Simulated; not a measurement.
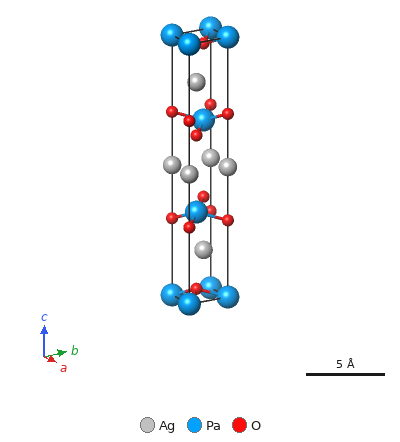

The structure as given in the input (ball-and-stick view of the cell 3 times as large as that of the calculation, set on its symmetry axes, seen slightly off an axis).

**Single-point calculation of PaAgO$_{2}$**

System: PaAgO$_{2}$ (R-3m, 4 atoms in the cell).
Method: DFT, PBEsol, plane waves, PAW, spin-polarised.

The structure was built on a prototype by a generator; it need not be a known phase.

**The input**
```yaml
crystal:
  lattice:
    - [1.844338382567, 1.064829261635, 5.675648340203]
    - [-1.844338382567, 1.064829261635, 5.675648340203]
    - [0.0, -2.129658523321, 5.675648340194]
  atoms:
    - { symbol: Ag, position: [0.5, 0.5, 0.5] }
    - { symbol: Pa, position: [0.0, 0.0, 0.0], spin: 2.0 }
    - { symbol: O, position: [0.295071214, 0.295071214, 0.295071214] }
    - { symbol: O, position: [0.704928786, 0.704928786, 0.704928786] }
basis:
  ecutwfc: 420
  ecutrho_ratio: 4
  xc_grid: 4
kpoints:
  mp_grid: { grid: [10, 10, 10] }
hamiltonian:
  xc: pbesol
scf:
  occupations: { method: gaussian, width: 0.05 }
output:
  forces: true
  stress: true
magnetization:
  spin_polarized: true
```

Machine: 4 threads of an x86-64 CPU, shared host.

Command:
```bash
dft run input.yaml --threads 4 --pin off --max-ram 4096MiB --backend cpu --events-out ev --progress --plain --runs-dir out
```

**Output**
```
basis.fft_grid_basis auto: the FFT boxes are laid along the combinations [[1, 0, -1], [0, 1, -1], [0, 0, 1]] of the cell's own vectors, 3.689, 3.689 and 6.062 Å long. The dense box has 25×25×45 points. Along the cell's own vectors, as sized, it would have 45×45×45, 3.24 times as many. Of the 12 symmetry operations that the crystal satisfies within crystal.symmetry.tolerance (time reversal apart; of a slab, those that keep its plane) the dense box along the cell's own vectors carries 12, and the one as laid loses 8 of those. basis.fft_grid_basis: typed keeps the cell's own vectors: state it where this run's energies or levels are differenced outside the engine with another run's, or held beside a run that keeps those vectors.
band count auto-derived: 32 (N_el = 44.0; filled up to band 22; 28 by the electrons, moments and atoms)
Engine: dft, x86_64-unknown-linux-gnu
Pseudopotentials: kind: paw
Pseudopotential: Ag, paw, valence charge 19, recommended cutoff 420 eV (normal), Ag.paw
Pseudopotential: Pa, paw, valence charge 13, recommended cutoff 420 eV (normal), Pa.paw
Pseudopotential: O, paw, valence charge 6, recommended cutoff 420 eV (normal), O.paw
Functional definition: PBEsol
  exchange = pbesol_x
  correlation = pbesol_c
Crystal: 4 atoms, lattice volume = 66.879 Å³
Basis set: ecut = 420 eV, 1279 PW (Γ), FFT grids on a1−a3, a2−a3, a3, exchange–correlation on 100×100×180 points (64 copies of the dense FFT grid, shifted against one another)
Bands: 32, of which v1, the nominal top of the filled ones, is band 22 counted from 1 (21 counted from 0)
Symmetry: 12 space group operations
Space group: R-3m (ITA 166), of the structure as read, at distance tolerance 4.1e-5 Å
Magnetic group: BNS 166.97 (UNI 1327), of the structure as read, at distance tolerance 4.1e-5 Å
k-points: 116 of 1000
Non-local potential: Ag, projectors of the file, l = 0: 3, l = 1: 2, l = 2: 2, l = 3: 1
Non-local potential: Pa, projectors of the file, l = 0: 3, l = 1: 2, l = 2: 2, l = 3: 3
Non-local potential: O, projectors of the file, l = 0: 2, l = 1: 2, l = 2: 1
PAW form: soft (Blöchl's): semilocal exchange-correlation on the pseudo side does not see the compensation charge
PAW frozen core: Ag, regenerated for the run's functional, and the local potential with it (the file was generated under x = pbe(κ = 0.804, μ = 0.2195149727645171), c = pbe(β = 0.06672455060314922))
PAW frozen core: Pa, regenerated for the run's functional, and the local potential with it (the file was generated under x = pbe(κ = 0.804, μ = 0.2195149727645171), c = pbe(β = 0.06672455060314922))
PAW frozen core: O, regenerated for the run's functional, and the local potential with it (the file was generated under x = pbe(κ = 0.804, μ = 0.2195149727645171), c = pbe(β = 0.06672455060314922))
PAW one-centre angular grid: Ag, 590 points (default); XC on 64 Gauss nodes
PAW one-centre angular grid: Pa, 590 points (default); XC on 64 Gauss nodes
PAW one-centre angular grid: O, 110 points (default); XC on 64 Gauss nodes
Initial density: superposition of atomic densities (chi_scale 0.1, normalization cell, long waves kept (reshape's long-wave potential 0.10 eV rms))
Starting moments: Σ|m| = 2 μB on 1 of 4 sites
Initial wavefunctions: pseudopotential atomic-orbital guess
Functional: x = pbesol(κ = 0.804, μ = 0.12345679012345678), c = pbesol(β = 0.046)
SCF iter   1: F=—  HF=-22114.432018 eV  |F-HF|=—  |Δ(HF+E_count)|=         —  Δρ=5.17e-2 (↑5.17e-2 ↓4.00e-2)  dr2=1.59e0  dr2_m=9.39e-1  M=0.021 μB ∫|m|=0.214 μB  β_m=0.30  ethr=3.10e-3  ⟨swp⟩=5.4  Hψ=25835  notcnv=0  defer=1
Mixer restart at iter 1: flushing history
preconditioner: auto → Kerker (q_TF=auto, 2.544 Å⁻¹)  [metal: Δε(μ)=0.015 eV  Ē_g=10.905 eV  σ=0.050 eV  W_gap=0.17  n_scr=22 (ndim 8)  ℏωp=26.5 eV  f_vac=0.000  D(μ)=0.55/eV (n_scr^D=2)]
spin=Collinear: Kerker preconditioning applied to the charge; magnetization (m = ρ↑ − ρ↓) channel mixes plain (no charge-response kernel on spin).
SCF iter   2: F=—  HF=-22114.247473 eV  |F-HF|=—  |Δ(HF+E_count)|=   1.85e-1  Δρ=3.56e-2 (↑3.56e-2 ↓2.71e-2)  dr2=7.34e-1  dr2_m=4.70e-1  M=0.011 μB ∫|m|=0.169 μB  β_m=0.61  ethr=3.10e-3  ⟨swp⟩=2.0  Hψ=11030  notcnv=0  defer=418
SCF iter   3: F=—  HF=-22114.148470 eV  |F-HF|=—  |Δ(HF+E_count)|=   9.90e-2  Δρ=5.54e-3 (↑4.46e-3 ↓5.54e-3)  dr2=1.07e-1  dr2_m=4.31e-3  M=0.002 μB ∫|m|=0.050 μB  β_m=0.64  ethr=1.67e-3  ⟨swp⟩=2.5  Hψ=10889  notcnv=0  defer=558
SCF iter   4: F=—  HF=-22114.153746 eV  |F-HF|=—  |Δ(HF+E_count)|=   5.28e-3  Δρ=2.63e-3 (↑2.63e-3 ↓2.11e-3)  dr2=3.27e-2  dr2_m=4.60e-4  M=0.000 μB ∫|m|=0.019 μB  β_m=0.82  ethr=2.44e-4  ⟨swp⟩=2.1  Hψ=11082  notcnv=0  defer=542
SCF iter   5: F=—  HF=-22114.166423 eV  |F-HF|=—  |Δ(HF+E_count)|=   1.27e-2  Δρ=1.38e-3 (↑1.36e-3 ↓1.38e-3)  dr2=6.95e-3  dr2_m=2.90e-6  M=-0.000 μB ∫|m|=0.001 μB  β_m=0.87  ethr=7.42e-5  ⟨swp⟩=2.1  Hψ=13110  notcnv=0  defer=542
SCF iter   6: F=—  HF=-22114.167142 eV  |F-HF|=—  |Δ(HF+E_count)|=   7.20e-4  Δρ=6.53e-4 (↑5.51e-4 ↓6.53e-4)  dr2=1.08e-3  dr2_m=6.49e-6  M=-0.000 μB ∫|m|=0.002 μB  β_m=0.93  ethr=1.58e-5  ⟨swp⟩=2.0  Hψ=13378  notcnv=0  defer=542
SCF iter   7: F=—  HF=-22114.166796 eV  |F-HF|=—  |Δ(HF+E_count)|=   3.46e-4  Δρ=1.56e-4 (↑1.56e-4 ↓1.54e-4)  dr2=6.21e-5  dr2_m=1.24e-7  M=0.000 μB ∫|m|=0.000 μB  β_m=0.97  ethr=2.46e-6  ⟨swp⟩=2.0  Hψ=12322  notcnv=0  defer=542
SCF iter   8: F=—  HF=-22114.166873 eV  |F-HF|=—  |Δ(HF+E_count)|=   7.71e-5  Δρ=8.41e-5 (↑8.41e-5 ↓8.27e-5)  dr2=2.95e-5  dr2_m=6.11e-9  M=0.000 μB ∫|m|=0.000 μB  β_m=0.98  ethr=1.41e-7  ⟨swp⟩=2.0  Hψ=11602  notcnv=0  defer=542
SCF iter   9: F=—  HF=-22114.166897 eV  |F-HF|=—  |Δ(HF+E_count)|=   2.40e-5  Δρ=3.76e-5 (↑3.16e-5 ↓3.76e-5)  dr2=5.78e-6  dr2_m=2.12e-8  M=-0.000 μB ∫|m|=0.000 μB  β_m=0.99  ethr=6.70e-8  ⟨swp⟩=2.0  Hψ=11632  notcnv=0  defer=542
SCF iter  10: F=—  HF=-22114.166899 eV  |F-HF|=—  |Δ(HF+E_count)|=   2.09e-6  Δρ=9.54e-6 (↑9.23e-6 ↓9.54e-6)  dr2=3.02e-7  dr2_m=7.03e-9  M=-0.000 μB ∫|m|=0.000 μB  β_m=1.00  ethr=1.31e-8  ⟨swp⟩=2.0  Hψ=11646  notcnv=0  defer=542
SCF iter  11: F=—  HF=-22114.166899 eV  |F-HF|=—  |Δ(HF+E_count)|=   4.88e-8  Δρ=2.78e-6 (↑2.78e-6 ↓2.65e-6)  dr2=1.70e-8  dr2_m=1.62e-11  M=0.000 μB ∫|m|=0.000 μB  β_m=1.00  ethr=6.87e-10  ⟨swp⟩=2.3  Hψ=10849  notcnv=0  defer=542
SCF iter  12: F=-22114.166899 eV  HF=-22114.166899 eV  |F-HF|=3.27e-9  |Δ(HF+E_count)|=   9.35e-9  Δρ=9.16e-7 (↑8.89e-7 ↓9.16e-7)  dr2=3.94e-9  dr2_m=5.53e-12  M=0.000 μB ∫|m|=0.000 μB  ethr=3.86e-11  ⟨swp⟩=2.0  Hψ=20920  notcnv=0
SCF 1 converged in 12 iterations: F = -22114.166899 eV  dr2 = 3.94e-9
  greatest PAW one-centre occupation: 1.001 electrons in one spin orbital (limit 2), on the Ag atom at site 0 (counted from 0), in its partial waves of l = 0
```

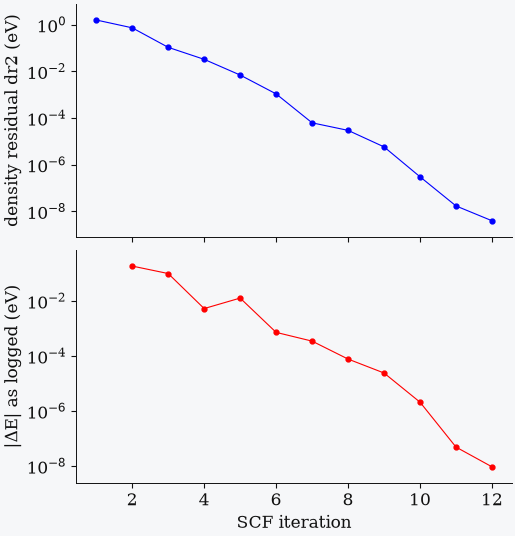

Convergence of the self-consistent field: density residual dr2 and size of the energy change against the SCF iteration. The residual falls at every step.

```
WARN: the starting moments were not kept: the SCF closed with an absolute magnetisation of 3.4e-6 μB, where they sum to 2 μB in size (1 site). That is at most 0.1 of that sum. Measured as dr2_m measures the in/out step, that magnetisation stands 1.8e-12 eV from none, at or under the dr2_threshold of 1.0e-7 eV: it is no larger than a step whose dr2_m would equal this threshold. The system may hold no moment; this SCF shows only that its start led to no more than that. To try another start: raise the starting moments (crystal.atoms[].spin, magnetization.per_species, magnetization.initial_magnetization, or on a non-collinear deck that types none of these the spinor_matrix: blocks that start its atoms; where the total moment is fixed, keep their sum and leave initial_magnetization as it is; typed ones take the place of any that the run laid by itself, positive ones on a crystal's lanthanoids without a Hubbard term where scf.initial_density.shell_occupations: [] is typed) or, if the notice of its spin-set hold's release reads "site moments contracting" or "site moments show no strong build", lengthen the hold (scf.mixing.spin_hold: { on: { confirm: 4 } }). Each may lead to a state that holds a moment. A second SCF, from the converged charge density, with the starting moments and any scf.initial_density.shell_occupations laid on it anew, would have followed, and was not run: the deck does not ask for one (magnetization.retry_lost_moments is false, the default). To let it run, set magnetization.retry_lost_moments: true and run the deck again, where that key's refused combinations let it; where memory then withholds it, that run's warning says so.
SCF converged after 12 iterations
Magnetization: 0.0000 μB (22.0000 up, 22.0000 down)
Absolute magnetization: 0.0000 μB (∫|ρ↑−ρ↓|, with the PAW one-centre terms)
Spin contamination: 0.0000 ħ² per cell (⟨S²⟩ above its minimum at these occupations)
Per-site moments (μB) at R_I (Å): [(-3.3119318678968766e-7, 1.2590048481515783), (3.5084488570330095e-7, 0.9186700752526582), (-5.599669876426927e-7, 0.9186700752526582), (-5.599669877671481e-7, 0.9186700752526582)]
Free energy (F): -22114.166899 eV
Harris-Foulkes:  -22114.166899 eV  (|F-HF|=3.27e-9)
Internal energy: -22114.166536 eV  (E = F + TS)
E sigma→0 (E₀):  -22114.166718 eV
Entropy (-TS):   -0.000363 eV (-0.091 meV/atom)
Fermi energy:    13.315901 eV
--- Per-component energies (eV) ---
  E_band       = -307.190331
  E_kinetic    = 1130.172662
  E_local      = -3881.711543  (includes V_loc(G=0)·N_el)
  E_nonlocal   = 369.227388
  E_hartree    = 1631.372442
  E_xc         = -563.757228
  E_vxc        = -600.197641  (∫ρ·V_xc dr)
  E_paw        = -16420.292507  (= ΣΔE_a)
  E_vpaw       = -587.431651  (= ΣTr[D̂ρ^β])
  E_aug_tail   = 0.005084  (compensation charges beyond the density's cutoff)
  E_ewald      = -4379.733911
  E_core_change = 0.551077  (= ΣΔE_core)
  E_smearing   = -0.000363  (= −TS)
  E_closure    = 0.000000  (closes the sum)
  Σ components = -22114.166899   (vs F -22114.166899, Δ=0.00e0)
--- Forces (eV/Å), atoms counted from 1 ---
  atom   1  Ag     0.00000000    -0.00000000    -0.00000000
  atom   2  Pa    -0.00000000     0.00000000    -0.00000000
  atom   3  O      0.00000000    -0.00000000     0.00205797
  atom   4  O      0.00000000     0.00000000    -0.00205797
  max |Σ_I F_I| component: 6.94e-18 eV/Å
--- Stress (GPa, compression-positive) ---
        0.052879       0.000000      -0.000000
        0.000000       0.052879       0.000000
       -0.000000       0.000000      -0.051588
  P = ⅓ Tr σ = 0.0181 GPa (0.181 kbar)
```

**Key numbers**

| quantity | value |
| --- | --- |
| outcome | converged |
| space group (tolerance 0.01 Å) | R-3m (166) |
| electrons treated | 44 |
| free energy | −22114.1669 eV |
| Fermi energy | 13.316 eV |
| net moment of the cell | 0.00 μB |
| integrated absolute moment | 0.00 μB |
| pressure | 0.02 GPa |
| largest force (length of the vector) | 0.002 eV/Å |
| wall time | 6.7 s (CPU time 24 s) |
| peak memory | 0.8 GiB |

Settings chosen away from the usual ones: basis.xc_grid = 4. Warnings of the run: some starting moments were not kept. Spin–orbit coupling is left out, which matters for Pa.
